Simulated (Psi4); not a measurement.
# B3LYP/6-31G(d) (spherical functions) run of NBrO (nitrosyl bromide)

What is the vertical singlet–triplet gap of NBrO (nitrosyl bromide) at B3LYP/6-31G* (spherical functions)? 

Program for the calculation: Psi4 1.11.

2 further runs of the same task are left out: 2 set aside as unsound or not needed.

### Step 1. Starting point

The species is NBrO (3 atoms), meant as a singlet with charge 0. As SMILES, `O=NBr`. The shape is that of a PBE0-D4/def2-TZVP optimisation.

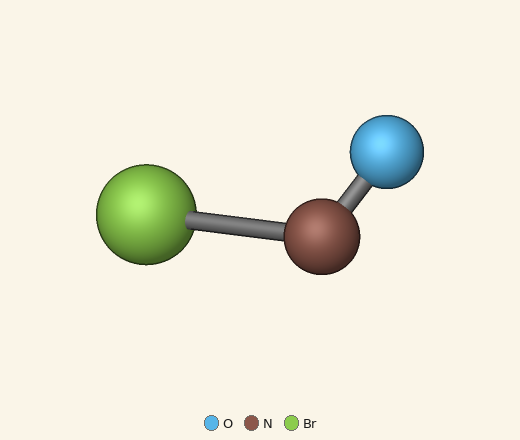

Viewed from a chosen angle; oxygen blue, nitrogen brown, bromine green.

### Step 2. Energy and forces at B3LYP/6-31G(d) (spherical functions)

Contents of brno.xyz:

```xyz
3
BrNO
O      0.941780    -0.646800     0.448530
N     -0.044940    -0.636480    -0.092930
Br    -0.896840     1.283280    -0.355590
```

Contents of job.py:

```python
import psi4

psi4.set_memory('1600 MB')
psi4.set_num_threads(1)
psi4.core.set_output_file('output.dat', False)

with open('brno.xyz') as f:
    atoms = ''.join(f.readlines()[2:])
molecule = psi4.geometry('0 1\n' + atoms + 'symmetry c1\nno_reorient\nno_com')

psi4.set_options({
    'puream': True,
    'e_convergence': 1e-09,
    'd_convergence': 1e-08,
    'scf_type': 'pk',
    'dft_radial_points': 99,
    'dft_spherical_points': 590,
})

E, wfn = psi4.gradient("b3lyp/6-31G*", return_wfn=True)
psi4.oeprop(wfn, "WIBERG_LOWDIN_INDICES", "QUADRUPOLE", "DIPOLE", title="B3LYP")
print('gradient / Eh bohr^-1')
print(E.np.round(6))
print(f'energy = {wfn.energy():.10f} Eh')
for k, v in sorted(psi4.core.scalar_variables().items()):
    print(f'{k:45s} {v:18.10f}')
```

The run is started by

```console
python job.py
```

output.dat:

```text
[...]
  Running in c1 symmetry.
[...]
  Nuclear repulsion =  140.795785520346357
[...]
  Multiplicity = 1
[...]
  Nalpha       = 25
  Nbeta        = 25
[...]
    Number of basis functions: 60
[...]
   @RKS iter   1: -2703.38477618758589   -1.42277e+00   2.51067e-02 DIIS/ADIIS
[...]
   @RKS iter  14: -2703.76655214671428    9.09495e-13   2.18867e-09 DIIS
[...]
    Orbital Energies [Eh]
    ---------------------
    Doubly Occupied:
       1A   -482.810009     2A    -62.505899     3A    -56.324580
       4A    -56.322222     5A    -56.321471     6A    -19.332026
       7A    -14.567105     8A     -8.702521     9A     -6.530351
      10A     -6.521820    11A     -6.519380    12A     -2.624753
      13A     -2.622843    14A     -2.620953    15A     -2.614228
      16A     -2.614110    17A     -1.323104    18A     -0.790373
      19A     -0.701683    20A     -0.571211    21A     -0.571187
      22A     -0.542884    23A     -0.298027    24A     -0.294062
      25A     -0.286727
[...]
  @RKS Final Energy: -2703.76655214671428
   => Energetics <=
    Nuclear Repulsion Energy =            140.7957855203463566
    One-Electron Energy =               -4038.8413150785486323
    Two-Electron Energy =                1280.1149237225154138
    DFT Exchange-Correlation Energy =     -85.8359463110278114
    Empirical Dispersion Energy =           0.0000000000000000
    VV10 Nonlocal Energy =                  0.0000000000000000
    Total Energy =                      -2703.7665521467147300
[...]
  -Total Gradient:
     Atom            X                  Y                   Z
    ------   -----------------  -----------------  -----------------
       1       -0.039127855006     0.001418197327    -0.021363159805
       2        0.034348097773     0.008178393735     0.019763550015
       3        0.004778766002    -0.009596380200     0.001599087418
[...]
 Multipole Moments:
 ------------------------------------------------------------------------------------
     Multipole            Electronic (a.u.)      Nuclear  (a.u.)        Total (a.u.)
 ------------------------------------------------------------------------------------
 L = 1.  Multiply by 2.5417464519 to convert [e a0] to [Debye]
 Dipole X            :         46.1106494          -45.6741891            0.4364603
 Dipole Y            :        -67.3019352           66.6790619           -0.6228733
 Dipole Z            :         18.1405967          -17.9673648            0.1732319
 Magnitude           :                                                    0.7800500
 L = 2.  Multiply by 1.3450342976 to convert [e a0^2] to [Debye ang]
 Quadrupole XX       :       -147.8378568          125.9193286          -21.9185282
 Quadrupole XY       :        160.6123124         -160.5347617            0.0775506
[...]
```

On the terminal:

```text
gradient / Eh bohr^-1
[[-0.039128  0.001418 -0.021363]
 [ 0.034348  0.008178  0.019764]
 [ 0.004779 -0.009596  0.001599]]
energy = -2703.7665521467 Eh
CURRENT ENERGY                                  -2703.7665521467
CURRENT REFERENCE ENERGY                        -2703.7665521467
DD SOLVATION ENERGY                                 0.0000000000
DFT FUNCTIONAL TOTAL ENERGY                     -2703.7665521467
DFT TOTAL ENERGY                                -2703.7665521467
DFT VV10 ENERGY                                     0.0000000000
DFT XC ENERGY                                     -85.8359463110
GRID ELECTRONS ALPHA                               24.9999999118
GRID ELECTRONS BETA                                24.9999999118
GRID ELECTRONS TOTAL                               49.9999998236
NUCLEAR REPULSION ENERGY                          140.7957855203
ONE-ELECTRON ENERGY                             -4038.8413150785
PCM POLARIZATION ENERGY                             0.0000000000
PE ENERGY                                           0.0000000000
SCF ITERATION ENERGY                            -2703.7665521467
SCF ITERATIONS                                     14.0000000000
SCF TOTAL ENERGY                                -2703.7665521467
TWO-ELECTRON ENERGY                              1280.1149237225
XC GRID RADIAL POINTS                              99.0000000000
XC GRID SPHERICAL POINTS                          590.0000000000
XC GRID TOTAL POINTS                           164719.0000000000
```

Wall time 17 s (1 thread of Intel Xeon Platinum 8259CL at 2.50GHz (Skylake/Cascade Lake), shared host); peak memory 0.47 GiB.

### Step 3. The triplet at the same level

Contents of brno.in:

```
memory 1600 MB

molecule {
  0 3
  O      1.77970627    -1.22227486     0.84759886
  N     -0.08492429    -1.20277288    -0.17561225
  Br    -1.69478198     2.42504774    -0.67196771
  units bohr
  symmetry c1
  no_reorient
  no_com
}

set {
  reference            uks
  puream               true
  e_convergence        1e-09
  d_convergence        1e-08
  scf_type             pk
  dft_radial_points    99
  dft_spherical_points 590
  maxiter              100
}

e, wfn = gradient("b3lyp/6-31G*", return_wfn=True)
oeprop(wfn, "WIBERG_LOWDIN_INDICES", "DIPOLE", "QUADRUPOLE")
```

The run is started by

```console
psi4 -n 1 brno.in brno.out
```

brno.out, cut to the lines that bear on the results:

```text
[...]
  Running in c1 symmetry.
[...]
  Nuclear repulsion =  140.795785610311668
[...]
  Multiplicity = 3
[...]
  Nalpha       = 26
  Nbeta        = 24
[...]
    Number of basis functions: 60
[...]
   @UKS iter   1: -2703.42701484092686   -1.46501e+00   2.38656e-02 ADIIS/DIIS
[...]
   @UKS iter  15: -2703.70055140799968   -1.86446e-11   6.47405e-09 DIIS
[...]
   @S^2 Observed:                2.008706710E+00
[...]
  @UKS Final Energy: -2703.70055140799968
   => Energetics <=
    Nuclear Repulsion Energy =            140.7957856103116683
    One-Electron Energy =               -4038.1406855350633123
    Two-Electron Energy =                1279.5257881907230058
    DFT Exchange-Correlation Energy =     -85.8814396739711015
    Empirical Dispersion Energy =           0.0000000000000000
    VV10 Nonlocal Energy =                  0.0000000000000000
    Total Energy =                      -2703.7005514079996829
[...]
  -Total Gradient:
     Atom            X                  Y                   Z
    ------   -----------------  -----------------  -----------------
       1       -0.110344434338     0.014349653645    -0.059136826736
       2        0.096144948774     0.002359077873     0.053119933333
       3        0.014198879272    -0.016709202498     0.006016509555
[...]
 Multipole Moments:
 ------------------------------------------------------------------------------------
     Multipole            Electronic (a.u.)      Nuclear  (a.u.)        Total (a.u.)
 ------------------------------------------------------------------------------------
 L = 1.  Multiply by 2.5417464519 to convert [e a0] to [Debye]
 Dipole X            :         45.6984377          -45.6741892            0.0242485
 Dipole Y            :        -66.6934496           66.6790619           -0.0143877
 Dipole Z            :         17.9791560          -17.9673647            0.0117913
 Magnitude           :                                                    0.0305619
 L = 2.  Multiply by 1.3450342976 to convert [e a0^2] to [Debye ang]
 Quadrupole XX       :       -147.5645138          125.9193288          -21.6451850
 Quadrupole XY       :        159.9812623         -160.5347618           -0.5534995
[...]
```

It took 26 s on 1 thread of Intel Xeon Platinum 8259CL at 2.50GHz (Skylake/Cascade Lake), shared host; peak memory 0.47 GiB.

### Step 4. Results

Level: B3LYP/6-31G* (spherical functions).

| quantity | value |
| --- | --- |
| singlet: total energy | -2703.76655 Eh |
| singlet: dipole moment | 1.98 D |
| singlet: HOMO energy | -7.80 eV |
| singlet: LUMO energy | -3.85 eV |
| singlet: HOMO–LUMO gap | 3.95 eV |
| singlet: largest force on an atom | 2.294 eV/Å |
| triplet: total energy | -2703.70055 Eh |
| triplet: dipole moment | 0.08 D |
| triplet: HOMO energy (highest over α and β) | -5.91 eV |
| triplet: LUMO energy (lowest over α and β) | -5.67 eV |
| triplet: ⟨S²⟩ | 2.009 |
| triplet: largest force on an atom | 6.480 eV/Å |
| vertical energy of the triplet above the singlet | 1.796 eV |

At this shape the triplet lies 1.80 eV (173 kJ/mol) above the singlet. The largest force (singlet) is 2.29 eV/Å: the shape isn't a stationary point for this species at this level.
